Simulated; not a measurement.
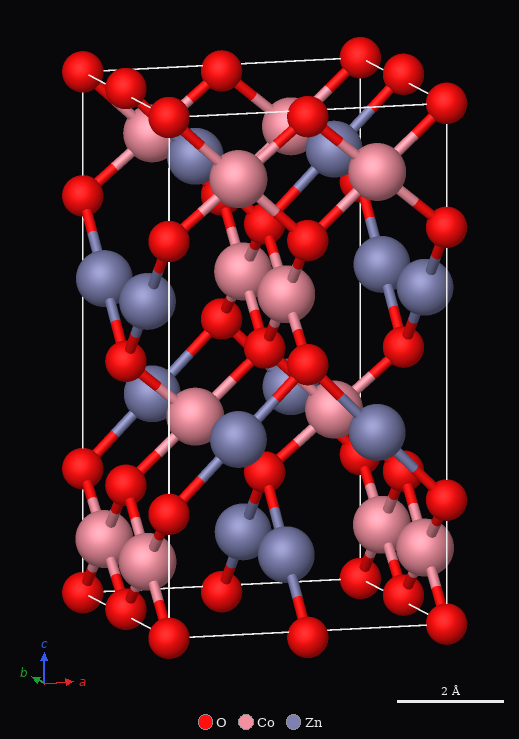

A ball-and-stick rendering, viewed slightly off an axis. Atoms at the boundary of the conventional unit cell (the box) are drawn once for each face, edge or corner they touch. Cell: a = 5.49 Å, b = 5.49 Å, c = 9.98 Å, α = 90.00°, β = 90.00°, γ = 90.00°.

The model is a generated cell, made by putting these elements into a known structure type (the compound may or may not exist in this form); its atoms and cell weren't optimised. It went into a calculation with the program.

### Notes on the structure:

Chemical formula Zn₂Co₂O₃. Its lattice is body-centred tetragonal, its space group I4_1/amd (No. 141). Cell content: 8 Zn, 8 Co, 12 O, that is 4 formula units. Co bonds to four O in a distorted square planar arrangement at about 1.8 to 1.9 Å. The coordination shell of Zn holds two O in a linear arrangement at about 1.9 Å. O takes two kinds of site: 8e with two Co and two Zn in a distorted tetrahedral arrangement (about 1.8 Å to Co, 1.9 Å to Zn); 4a with four Co in a distorted tetrahedral arrangement at about 1.9 Å. Not all metal-metal contacts are counted. The bonds build a three-dimensional framework.

Computational set-up: DFT, PAW plane waves, PBE+U, plane-wave cutoff 420 eV, k-points about 0.33 Å⁻¹ apart, Fermi-Dirac smearing of 0.1 eV, U_eff = 1.04 eV on Co d, U_eff = 2.56 eV on O p, collinear spins.

### Which atoms carry magnetic moments in this run, and how do they order?

The state reached is ferromagnetic. Sizes: Co 0.3 μB; net moment 1.3 μB in the run's cell of 14 atoms.

### Metal or not?

A metal: bands cross the Fermi level.

### Give the Bader charge of each element.

Zn +0.72 e; Co +0.94 e; O -1.13 to -1.07 e.

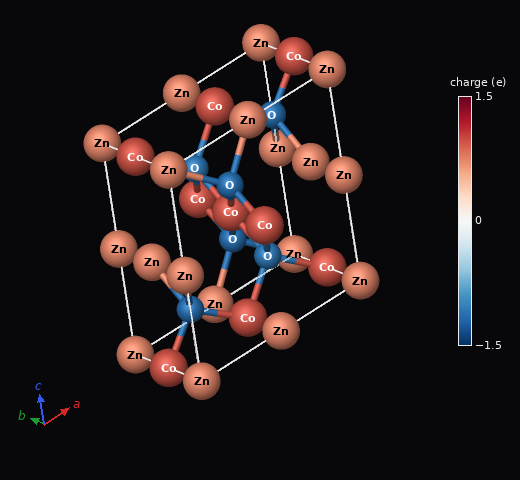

The atoms coloured by those charges. The run's cell of 14 atoms is drawn, so axes and origin can differ from the first picture.

### Does the calculation find this structure at rest?

No. The largest force is 1.72 eV/Å, on O. The pressure is 18.7 GPa, so the cell would expand.

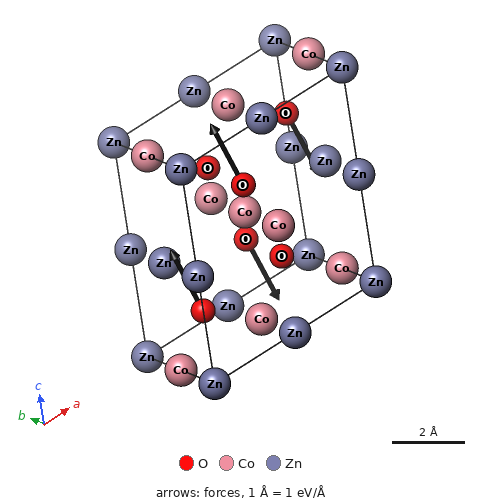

The forces as arrows. The run's cell of 14 atoms is drawn, so axes and origin can differ from the first picture.

Cost: the run behind this (14 atoms in its input) took 2.4 min of wall time on 2 threads (processor not recorded). The program was a development build.
